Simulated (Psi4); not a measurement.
Single-point calculation of CO

The run: single-point calculation of CO, SMILES [C-]#[O+]. Method and program: PBE0-DH/aug-cc-pCVDZ, RKS (Psi4 1.11).

The geometry comes from this level: PBE0-D4/def2-TZVP.

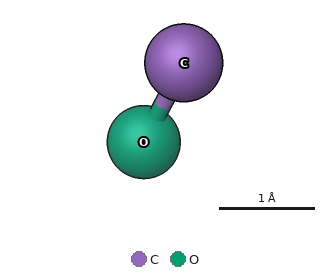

Figure 1. The structure as given in the input (ball-and-stick view, seen at an oblique angle). Bond lengths as drawn: C–O 1.12 Å.

## The input (job.py)
```python
import psi4

psi4.set_memory(1600000000)
psi4.set_num_threads(1)
psi4.set_output_file('run.log', False)

mol = psi4.geometry("""
0 1
C
O 1 1.123331
""")

psi4.set_options(dict(basis='aug-cc-pCVDZ', scf_type='pk', freeze_core=True))

result = psi4.energy("pbe0-dh", molecule=mol)
print('E =', round(result, 9))
for k, v in sorted(psi4.core.scalar_variables().items()):
    print(f'{k:45s} {v:18.10f}')
```

Machine: 1 thread of Intel Xeon @ 2.50GHz (Skylake/Cascade Lake), 176 GiB of memory available, shared host.

Launch command:
```bash
python job.py
```

## The program's output
```
h
    h
    h

    -----------------------------------------------------------------------

    Memory:     1.5 GiB
    Threads:    1
                ecpint, einsums, f̶o̶r̶t̶e̶, gauxc, gcp, g̶d̶m̶a̶, geometric, g̶p̶u̶_̶d̶f̶c̶c̶,
                i̶n̶t̶e̶g̶r̶a̶t̶o̶r̶x̶x̶, i̶p̶i̶, libefp, m̶d̶i̶, m̶p̶2̶d̶, m̶r̶c̶c̶, ooo,
                o̶p̶e̶n̶f̶e̶r̶m̶i̶o̶n̶p̶s̶i̶4̶, pcmsolver, p̶s̶i̶4̶f̶o̶c̶k̶c̶i̶, p̶s̶i̶x̶a̶s̶,
                p̶y̶e̶i̶n̶s̶u̶m̶s̶, r̶e̶s̶p̶, s̶i̶m̶i̶n̶t̶, s̶n̶s̶m̶p̶2̶,
                v̶2̶r̶d̶m̶_̶c̶a̶s̶s̶c̶f̶

   => Loading Basis Set <=

    Name: AUG-CC-PCVDZ
    Role: ORBITAL
    Keyword: BASIS

         ---------------------------------------------------------
                                   SCF
                              RKS Reference
                        1 Threads,   1525 MiB Core
         ---------------------------------------------------------

  ==> Geometry <==

    Molecular point group: c2v
    Full point group: C_inf_v

    Geometry (in Angstrom), charge = 0, multiplicity = 1:

       Center              X                  Y                   Z               Mass
    ------------   -----------------  -----------------  -----------------  -----------------
         C            0.000000000000     0.000000000000    -0.641815975461    12.000000000000
         O            0.000000000000     0.000000000000     0.481515024539    15.994914619570

  Running in c2v symmetry.

  Rotational constants: A = ************  B =      1.94848  C =      1.94848 [cm^-1]
  Rotational constants: A = ************  B =  58414.09953  C =  58414.09953 [MHz]
  Nuclear repulsion =   22.611773477416719

  Charge       = 0
  Multiplicity = 1
  Electrons    = 14
  Nalpha       = 7
  Nbeta        = 7

  ==> Algorithm <==

  SCF Algorithm Type is PK.
  DIIS enabled.
  MOM disabled.
  Fractional occupation disabled.
  Guess Type is SAD.
  Energy threshold   = 1.00e-06
  Density threshold  = 1.00e-06
  Integral threshold = 1.00e-12

  ==> Primary Basis <==

  Basis Set: AUG-CC-PCVDZ
    Blend: AUG-CC-PCVDZ
    Number of shells: 22
    Number of basis functions: 54
    Number of Cartesian functions: 58
    Spherical Harmonics?: true
    Max angular momentum: 2

  ==> DFT Potential <==

   => LibXC <=

    Version 7.1.2

   => Composite Functional: PBE0-DH <=

    PBE0-DH Double Hybrid Exchange-Correlation Functional

    Deriv               =              1
    GGA                 =           TRUE
    Meta                =          FALSE

    Exchange Hybrid     =           TRUE
    MP2 Hybrid          =           TRUE

   => Exchange Functionals <=

    0.5000     XC_GGA_X_PBE

   => Exact (HF) Exchange <=

    0.5000               HF

   => Correlation Functionals <=

    0.8750     XC_GGA_C_PBE

   => MP2 Correlation <=

    0.1250       MP2

   => LibXC Density Thresholds  <==

    XC_GGA_C_PBE:  1.00E-12
    XC_GGA_X_PBE:  1.00E-15

   => Molecular Quadrature <=

    Radial Scheme          =       TREUTLER
    Pruning Scheme         =           NONE
    Nuclear Scheme         =       TREUTLER

    Blocking Scheme        =         OCTREE
    BS radius alpha        =              1
    Pruning alpha          =              1
    Radial Points          =             75
    Spherical Points       =            302
    Total Points           =          44634
    Total Blocks           =            415
    Max Points             =            256
    Max Functions          =             54
    Weights Tolerance      =       1.00E-15

  ==> Integral Setup <==

  Using in-core PK algorithm.
   Calculation information:
      Number of atoms:                   2
      Number of AO shells:              22
      Number of primitives:             54
      Number of atomic orbitals:        58
      Number of basis functions:        54

      Integral cutoff                 1.00e-12
      Number of threads:                 1

  Performing in-core PK
  Using 2206710 doubles for integral storage.
  We computed 31867 shell quartets total.
  Whereas there are 32131 unique shell quartets.

  ==> DiskJK: Disk-Based J/K Matrices <==

    J tasked:                  Yes
    K tasked:                  Yes
    wK tasked:                  No
    Memory [MiB]:             1080
    Schwarz Cutoff:          1E-12

  Cached 100.0% of DFT collocation blocks in 0.063 [GiB].

  Minimum eigenvalue in the overlap matrix is 2.3971644690E-03.
  Reciprocal condition number of the overlap matrix is 5.6803365978E-04.
    Using symmetric orthogonalization.

  ==> Pre-Iterations <==

  SCF Guess: Superposition of Atomic Densities via on-the-fly atomic UHF (no occupation information).

   -------------------------
    Irrep   Nso     Nmo
   -------------------------
     A1        26      26
     A2         4       4
     B1        12      12
     B2        12      12
   -------------------------
    Total      54      54
   -------------------------

  ==> Iterations <==

                        Total Energy        Delta E     RMS |[F,P]|

   @RKS iter SAD:  -112.48369998121908   -1.12484e+02   0.00000e+00
   @RKS iter   1:  -113.10809017323015   -6.24390e-01   1.07221e-02 ADIIS/DIIS
   @RKS iter   2:  -113.07554215887387    3.25480e-02   1.43681e-02 ADIIS/DIIS
   @RKS iter   3:  -113.14470031796077   -6.91582e-02   1.46417e-03 ADIIS/DIIS
   @RKS iter   4:  -113.14562748873878   -9.27171e-04   1.33915e-04 ADIIS/DIIS
   @RKS iter   5:  -113.14563410242745   -6.61369e-06   2.14203e-05 DIIS
   @RKS iter   6:  -113.14563426784430   -1.65417e-07   2.19629e-06 DIIS
   @RKS iter   7:  -113.14563427040345   -2.55915e-09   1.70491e-07 DIIS
  Energy and wave function converged.

  ==> Post-Iterations <==

   Electrons on quadrature grid:
      Ntotal   =   14.0000001915 ; deviation = 1.915e-07

    Orbital Energies [Eh]
    ---------------------

    Doubly Occupied:

       1A1   -19.782796     2A1   -10.695758     3A1    -1.324751
       4A1    -0.679634     1B2    -0.554641     1B1    -0.554641
       5A1    -0.454097

    Virtual:

       2B1     0.016600     2B2     0.016600     6A1     0.053773
       7A1     0.079548     3B1     0.095725     3B2     0.095725
       8A1     0.183423     4B1     0.202636     4B2     0.202636
       9A1     0.276875     1A2     0.359330    10A1     0.359330
      11A1     0.440436     5B2     0.517201     5B1     0.517201
      12A1     0.611956     6B1     0.631560     6B2     0.631560
      13A1     0.796377    14A1     0.898057    15A1     0.928920
       2A2     0.928920     7B1     1.055221     7B2     1.055221
      16A1     1.252211     8B2     1.475470     8B1     1.475470
       3A2     1.486343    17A1     1.486343    18A1     1.687033
       9B1     1.795912     9B2     1.795912    19A1     1.993245
      20A1     2.478944     4A2     3.292110    21A1     3.292111
      10B1     3.411927    10B2     3.411927    22A1     3.746213
      23A1    19.052354    11B1    22.075710    11B2    22.075710
      24A1    23.469613    25A1    34.014086    12B1    38.498558
      12B2    38.498558    26A1    39.068959

    Final Occupation by Irrep:
             A1    A2    B1    B2
    DOCC [     5,    0,    1,    1 ]
    NA   [     5,    0,    1,    1 ]
    NB   [     5,    0,    1,    1 ]

  @RKS Final Energy:  -113.14563427040345

   => Energetics <=

    Nuclear Repulsion Energy =             22.6117734774167189
    One-Electron Energy =                -198.3902506036636453
    Two-Electron Energy =                  69.6844310080871878
    DFT Exchange-Correlation Energy =      -7.0515881522437232
    Empirical Dispersion Energy =           0.0000000000000000
    VV10 Nonlocal Energy =                  0.0000000000000000
    Total Energy =                       -113.1456342704034483

Computation Completed

Properties will be evaluated at   0.000000,   0.000000,   0.000000 [a0]

Properties computed using the SCF density matrix

 Multipole Moments:

 ------------------------------------------------------------------------------------
     Multipole            Electronic (a.u.)      Nuclear  (a.u.)        Total (a.u.)
 ------------------------------------------------------------------------------------

 L = 1.  Multiply by 2.5417464519 to convert [e a0] to [Debye]
 Dipole X            :          0.0000000            0.0000000            0.0000000
 Dipole Y            :          0.0000000            0.0000000            0.0000000
 Dipole Z            :         -0.0000370            0.0023137            0.0022767
 Magnitude           :                                                    0.0022767

 ------------------------------------------------------------------------------------

	total time  =          2 seconds =       0.03 minutes

   => Loading Basis Set <=

    Name: (AUG-CC-PCVDZ AUX)
    Role: RIFIT
    Keyword: DF_BASIS_MP2

	 --------------------------------------------------------
	                          DF-MP2
	      2nd-Order Density-Fitted Moller-Plesset Theory
	              RMP2 Wavefunction,   1 Threads

	 --------------------------------------------------------

   => Auxiliary Basis Set <=

  Basis Set: (AUG-CC-PCVDZ AUX)
    Blend: DEF2-QZVPP-RI
    Number of shells: 66
    Number of basis functions: 282
    Number of Cartesian functions: 382
    Spherical Harmonics?: true
    Max angular momentum: 5

	 --------------------------------------------------------
	                 NBF =    54, NAUX =   282
	 --------------------------------------------------------
	   CLASS    FOCC     OCC    AOCC    AVIR     VIR    FVIR
	   PAIRS       2       7       5      47      47       0
	 --------------------------------------------------------

	-----------------------------------------------------------
	 ==================> DF-MP2 Energies <====================
	-----------------------------------------------------------
	 Reference Energy          =    -113.1456342704034483 [Eh]
	 Singles Energy            =      -0.0000000000000000 [Eh]
	 Same-Spin Energy          =      -0.1021769573350427 [Eh]
	 Opposite-Spin Energy      =      -0.2819815810113841 [Eh]
	 Correlation Energy        =      -0.3841585383464268 [Eh]
	 Total Energy              =    -113.5297928087498747 [Eh]
	-----------------------------------------------------------
	 ================> DF-SCS-MP2 Energies <==================
	-----------------------------------------------------------
	 SCS Same-Spin Scale       =       0.3333333333333333 [-]
	 SCS Opposite-Spin Scale   =       1.2000000000000000 [-]
	 SCS Same-Spin Energy      =      -0.0340589857783476 [Eh]
	 SCS Opposite-Spin Energy  =      -0.3383778972136609 [Eh]
	 SCS Correlation Energy    =      -0.3724368829920085 [Eh]
	 SCS Total Energy          =    -113.5180711533954536 [Eh]
	-----------------------------------------------------------

    PBE0-DH Energy Summary
    ----------------------
    DFT Reference Energy                  =  -113.1456342704034483
    Scaled MP2 Correlation                =    -0.0480198172933034
    @Final double-hybrid DFT total energy =  -113.1936540876967570

	total time  =          0 seconds =       0.00 minutes
```

## Standard output
```
E = -113.193654088
CURRENT ENERGY                                   -113.1936540877
CURRENT REFERENCE ENERGY                         -113.1456342704
DD SOLVATION ENERGY                                 0.0000000000
DFT FUNCTIONAL TOTAL ENERGY                      -113.1456342704
DFT TOTAL ENERGY                                 -113.1936540877
DFT VV10 ENERGY                                     0.0000000000
DFT XC ENERGY                                      -7.0515881522
DOUBLE-HYBRID CORRECTION ENERGY                    -0.0480198173
GRID ELECTRONS ALPHA                                7.0000000957
GRID ELECTRONS BETA                                 7.0000000957
GRID ELECTRONS TOTAL                               14.0000001915
NUCLEAR REPULSION ENERGY                           22.6117734774
ONE-ELECTRON ENERGY                              -198.3902506037
PBE0-DH DOUBLE-HYBRID CORRECTION ENERGY            -0.0480198173
PBE0-DH TOTAL ENERGY                             -113.1936540877
PCM POLARIZATION ENERGY                             0.0000000000
PE ENERGY                                           0.0000000000
SCF ITERATION ENERGY                             -113.1456342704
SCF ITERATIONS                                      7.0000000000
SCF TOTAL ENERGY                                 -113.1456342704
TWO-ELECTRON ENERGY                                69.6844310081
XC GRID RADIAL POINTS                              75.0000000000
XC GRID SPHERICAL POINTS                          302.0000000000
XC GRID TOTAL POINTS                            44634.0000000000
```

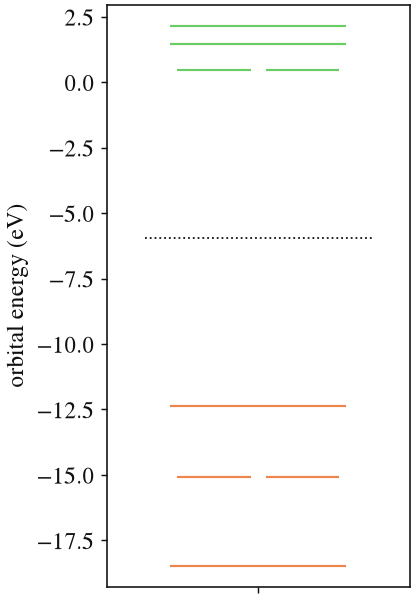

Figure 2. Orbital energies near the frontier; the dotted line parts filled from empty levels, and levels within 0.02 eV of each other stand side by side. Highest filled −12.36 eV, lowest empty 0.45 eV, 12.81 eV apart.

## Summary

```tsv
quantity	value
outcome	converged
total energy	−113.193654 hartree
SCF energy	−113.145634 hartree
basis functions	54
HOMO	−12.36 eV
LUMO	0.45 eV
wall time	4.2 s
peak memory	0.3 GiB
```
